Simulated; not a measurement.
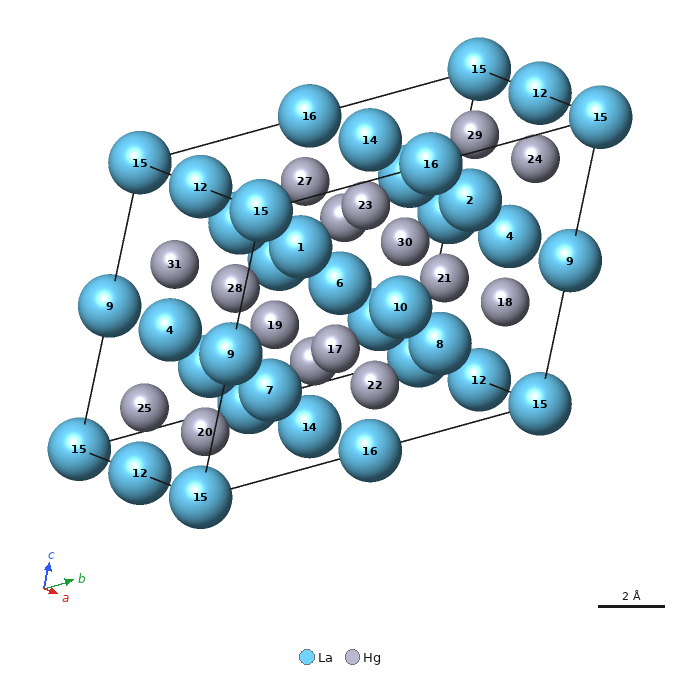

*The structure (spheres-only view of the cell of the calculation, seen slightly off an axis; atoms are numbered from 1 in the order of the input). An atom can appear more than once, as a periodic image.*

Single-point calculation, with input and output: LaHg (charge −1) (part 1 of 2)

LaHg (Pm-3m, 32 atoms in the cell, total charge −1), computed with DFT, PBE, plane waves, PAW, no spin polarisation.

The structure was built on a prototype by a generator; it need not be a known phase. Figures and captions count atoms from 1; the log counts them from 0 in places.

The input
```yaml
crystal:
  lattice:
    - [-7.8350209059, 7.8350209059, 0.0]
    - [0.0, 7.8350209059, -7.8350209059]
    - [-7.8350209059, 0.0, -7.8350209059]
  atoms:
    - { symbol: La, position: [0.75, 0.25, 0.75] }
    - { symbol: La, position: [0.75, 0.75, 0.75] }
    - { symbol: La, position: [0.25, 0.25, 0.75] }
    - { symbol: La, position: [0.5, 0.0, 0.5] }
    - { symbol: La, position: [0.25, 0.75, 0.75] }
    - { symbol: La, position: [0.5, 0.5, 0.5] }
    - { symbol: La, position: [0.75, 0.25, 0.25] }
    - { symbol: La, position: [0.75, 0.75, 0.25] }
    - { symbol: La, position: [0.0, 0.0, 0.5] }
    - { symbol: La, position: [0.0, 0.5, 0.5] }
    - { symbol: La, position: [0.25, 0.25, 0.25] }
    - { symbol: La, position: [0.5, 1.0, 1.0] }
    - { symbol: La, position: [0.25, 0.75, 0.25] }
    - { symbol: La, position: [0.5, 0.5, 0.0] }
    - { symbol: La, position: [1.0, 0.0, 1.0] }
    - { symbol: La, position: [0.0, 0.5, 0.0] }
    - { symbol: Hg, position: [0.875, 0.375, 0.375] }
    - { symbol: Hg, position: [0.875, 0.875, 0.375] }
    - { symbol: Hg, position: [0.375, 0.375, 0.375] }
    - { symbol: Hg, position: [0.625, 0.125, 0.125] }
    - { symbol: Hg, position: [0.375, 0.875, 0.375] }
    - { symbol: Hg, position: [0.625, 0.625, 0.125] }
    - { symbol: Hg, position: [0.875, 0.375, 0.875] }
    - { symbol: Hg, position: [0.875, 0.875, 0.875] }
    - { symbol: Hg, position: [0.125, 0.125, 0.125] }
    - { symbol: Hg, position: [0.125, 0.625, 0.125] }
    - { symbol: Hg, position: [0.375, 0.375, 0.875] }
    - { symbol: Hg, position: [0.625, 0.125, 0.625] }
    - { symbol: Hg, position: [0.375, 0.875, 0.875] }
    - { symbol: Hg, position: [0.625, 0.625, 0.625] }
    - { symbol: Hg, position: [0.125, 0.125, 0.625] }
    - { symbol: Hg, position: [0.125, 0.625, 0.625] }
basis:
  ecutwfc: 420
  xc_grid: 2
kpoints:
  mp_grid: { grid: [3, 3, 3], shift: [0.0, 0.0, 0.0] }
hamiltonian:
  xc: pbe
scf:
  occupations: { method: gaussian, width: 0.05 }
output:
  forces: true
  eigenvalues: true
  stress: true
total_charge: -1
```

Run on 8 threads of Arm Neoverse V2, 24 GiB of memory available, shared host.

Command:
```bash
dft run input.yaml --threads 8 --pin off --max-ram 14336MiB --backend cpu --events-out ev --progress --plain --runs-dir out
```

The program's output
```
Engine: dft, aarch64-unknown-linux-gnu
Pseudopotentials: kind: paw
Pseudopotential: La, paw, valence charge 11, recommended cutoff 420 eV (normal), La.paw
Pseudopotential: Hg, paw, valence charge 20, recommended cutoff 420 eV (normal), Hg.paw
Functional definition: PBE
  parameter kappa = 0.804
  parameter beta = 0.06672455060314922
  exchange = pbe_x(kappa = kappa, mu = beta*pi^2/3)
  correlation = pbe_c(beta = beta)
Crystal: 32 atoms, lattice volume = 961.946 Å³
Basis set: ecut = 420 eV, 18883 PW (Γ), exchange–correlation on 150×150×150 points (8 copies of the dense FFT grid, shifted against one another)
Bands: 299, of which v1, the nominal top of the filled ones, is band 249 counted from 1 (248 counted from 0)
Symmetry: 768 space group operations
Space group: Pm-3m (ITA 221), of the structure as read, at distance tolerance 9.9e-5 Å
k-points: 4 of 27
Non-local potential: La, projectors of the file, l = 0: 3, l = 1: 2, l = 2: 2, l = 3: 3
Non-local potential: Hg, projectors of the file, l = 0: 3, l = 1: 2, l = 2: 2, l = 3: 1
PAW form: soft (Blöchl's): semilocal exchange-correlation on the pseudo side does not see the compensation charge
PAW one-centre angular grid: La, 590 points (default); XC on 64 Gauss nodes
PAW one-centre angular grid: Hg, 590 points (default); XC on 64 Gauss nodes
Initial density: superposition of atomic densities (neutral atoms scaled as one to the charged cell's electrons: chi_scale 0, normalization atom), corrected by the library's trained network
Initial wavefunctions: pseudopotential atomic-orbital guess
Functional: x = pbe(κ = 0.804, μ = 0.2195149727645171), c = pbe(β = 0.06672455060314922)
SCF iter   1: F=—  HF=-321020.130244 eV  |F-HF|=—  |Δ(HF+E_count)|=         —  Δρ=7.41e-3  dr2=6.90e-1  ethr=1.77e-3  ⟨swp⟩=9.8  Hψ=5790  notcnv=0
preconditioner: auto → Resta (q_TF=auto, 2.444 Å⁻¹)  ε∞=6.3  [insulator: Δε(μ)=0.069 eV  Ē_g=9.587 eV  σ=0.050 eV  W_gap=0.52  n_scr=258 (ndim 8)  ℏωp=22.0 eV  f_vac=0.000  D(μ)=70.96/eV (n_scr^D=820)  ε∞_Penn≈6.3]
SCF iter   2: F=—  HF=-321019.931818 eV  |F-HF|=—  |Δ(HF+E_count)|=   1.98e-1  Δρ=1.41e-3  dr2=2.78e-2  ethr=1.39e-4  ⟨swp⟩=3.0  Hψ=2433  notcnv=0  defer=132
preconditioner: auto → Kerker (q_TF=auto, 2.444 Å⁻¹)  [metal: Δε(μ)=0.028 eV  Ē_g=9.715 eV  σ=0.050 eV  W_gap=0.30  n_scr=258 (ndim 8)  ℏωp=22.0 eV  f_vac=0.000  D(μ)=67.98/eV (n_scr^D=724)]
SCF iter   3: F=—  HF=-321019.930271 eV  |F-HF|=—  |Δ(HF+E_count)|=   1.55e-3  Δρ=6.86e-4  dr2=3.81e-3  ethr=5.60e-6  ⟨swp⟩=2.0  Hψ=1966  notcnv=0  defer=132
SCF iter   4: F=—  HF=-321019.932244 eV  |F-HF|=—  |Δ(HF+E_count)|=   1.97e-3  Δρ=1.37e-4  dr2=1.76e-4  ethr=7.66e-7  ⟨swp⟩=2.0  Hψ=2040  notcnv=0  defer=132
SCF iter   5: F=—  HF=-321019.932192 eV  |F-HF|=—  |Δ(HF+E_count)|=   5.15e-5  Δρ=4.20e-5  dr2=1.69e-5  ethr=3.55e-8  ⟨swp⟩=2.0  Hψ=2047  notcnv=0  defer=132
SCF iter   6: F=—  HF=-321019.933725 eV  |F-HF|=—  |Δ(HF+E_count)|=   1.53e-3  Δρ=4.82e-6  dr2=1.59e-7  ethr=3.41e-9  ⟨swp⟩=2.2  Hψ=1764  notcnv=0  defer=132
SCF iter   7: F=-321019.933725 eV  HF=-321019.933725 eV  |F-HF|=9.90e-10  |Δ(HF+E_count)|=   1.19e-7  Δρ=1.26e-6  dr2=1.72e-8  ethr=2.01e-11  ⟨swp⟩=15.2  Hψ=5943  notcnv=0
SCF 1 converged in 7 iterations: F = -321019.933725 eV  dr2 = 1.72e-8
  greatest PAW one-centre occupation: 1.000 electrons in one spin orbital (limit 2), on the Hg atom at site 31 (counted from 0), in its partial waves of l = 0
SCF converged after 7 iterations
Free energy (F): -321019.933725 eV
Harris-Foulkes:  -321019.933725 eV  (|F-HF|=9.90e-10)
Internal energy: -321019.849800 eV  (E = F + TS)
E sigma→0 (E₀):  -321019.891763 eV
Entropy (-TS):   -0.083925 eV (-2.623 meV/atom)
Fermi energy:    12.995456 eV
--- Per-component energies (eV) ---
  E_band       = -7390.205291
  E_kinetic    = 12743.165381
  E_local      = -53933.664538  (includes V_loc(G=0)·N_el)
  E_nonlocal   = 2649.177157
  E_hartree    = 22898.837501
  E_xc         = -5775.306967
  E_vxc        = -6583.120915  (∫ρ·V_xc dr)
  E_paw        = -245757.759389  (= ΣΔE_a)
  E_vpaw       = -8063.464302  (= ΣTr[D̂ρ^β])
  E_aug_tail   = 0.014834  (compensation charges beyond the density's cutoff)
  E_ewald      = -53844.313779
  E_smearing   = -0.083925  (= −TS)
  E_closure    = 0.000000  (closes the sum)
  E_deformation_potential = -18.927620  (in the stress; not in F)
  Σ components = -321019.933725   (vs F -321019.933725, Δ=0.00e0)
--- Forces (eV/Å), atoms counted from 1 ---
  atom   1  La     0.00000000     0.00000000     0.00000000
  atom   2  La    -0.00000000     0.00000000    -0.00000000
  atom   3  La     0.00000000    -0.00000000    -0.00000000
  atom   4  La     0.00000000    -0.00000000    -0.00000000
  atom   5  La     0.00000000    -0.00000000     0.00000000
  atom   6  La     0.00000000     0.00000000    -0.00000000
  atom   7  La    -0.00000000     0.00000000    -0.00000000
  atom   8  La     0.00000000    -0.00000000    -0.00000000
  atom   9  La    -0.00000000    -0.00000000     0.00000000
  atom  10  La     0.00000000    -0.00000000     0.00000000
  atom  11  La     0.00000000    -0.00000000    -0.00000000
  atom  12  La     0.00000000    -0.00000000     0.00000000
  atom  13  La     0.00000000    -0.00000000    -0.00000000
  atom  14  La     0.00000000    -0.00000000    -0.00000000
  atom  15  La    -0.00000000     0.00000000     0.00000000
  atom  16  La     0.00000000     0.00000000    -0.00000000
  atom  17  Hg     0.00000000     0.00000000    -0.00000000
  atom  18  Hg     0.00000000     0.00000000    -0.00000000
  atom  19  Hg    -0.00000000    -0.00000000     0.00000000
  atom  20  Hg     0.00000000    -0.00000000    -0.00000000
  atom  21  Hg    -0.00000000    -0.00000000     0.00000000
  atom  22  Hg    -0.00000000     0.00000000    -0.00000000
  atom  23  Hg    -0.00000000     0.00000000    -0.00000000
  atom  24  Hg     0.00000000     0.00000000     0.00000000
  atom  25  Hg     0.00000000    -0.00000000     0.00000000
  atom  26  Hg    -0.00000000     0.00000000    -0.00000000
  atom  27  Hg    -0.00000000     0.00000000    -0.00000000
  atom  28  Hg    -0.00000000     0.00000000     0.00000000
  atom  29  Hg     0.00000000    -0.00000000     0.00000000
  atom  30  Hg     0.00000000     0.00000000     0.00000000
  atom  31  Hg     0.00000000     0.00000000     0.00000000
  atom  32  Hg     0.00000000    -0.00000000    -0.00000000
  max |Σ_I F_I| component: 7.69e-26 eV/Å
--- Stress (GPa, compression-positive) ---
       -0.706752       0.000000       0.000000
        0.000000      -0.706752      -0.000000
       -0.000000       0.000000      -0.706752
  P = ⅓ Tr σ = -0.7068 GPa (-7.068 kbar)
--- Band table (eV) ---
```

The run behind this (32 atoms in its input) took 14 s on 8 threads of Arm Neoverse V2. The machine was shared with other jobs. The program was a development build.
